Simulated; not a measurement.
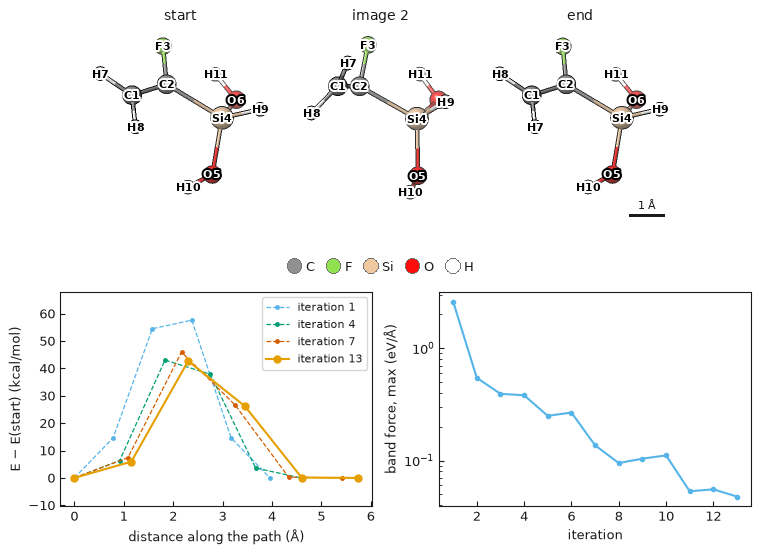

A search for the minimum-energy path of C₂H₅FO₂Si by the nudged elastic band. Images are numbered from 0 (start) to 5 (end). The plot follows the band through its iterations. Style: ball-and-stick. Shown at a tilt.

These are results of RKS LDA/def2-SVP, not measurements. Set-up: 4 movable images; no climbing image; force threshold 0.05 eV/Å; iteration limit 60; starting path by image-dependent pair potential.

### Judge this run.

The run is converged, with reservations. The band converged in 13 iterations. The largest component of the band force went from 2.6 to 0.048 eV/Å. No image climbed, so unless symmetry puts the highest image on the saddle point, the true maximum along this path can be higher. The first iteration put the highest image at 57.6 kcal/mol. The two ends have the same energy, and the highest point, image 2, lies 42.7 kcal/mol above the start.

The run took 41 s on 2 threads of INTEL(R) XEON(R) PLATINUM 8581C CPU @ 2.30GHz (Emerald Rapids), on a shared host, peak memory 0.18 GiB.
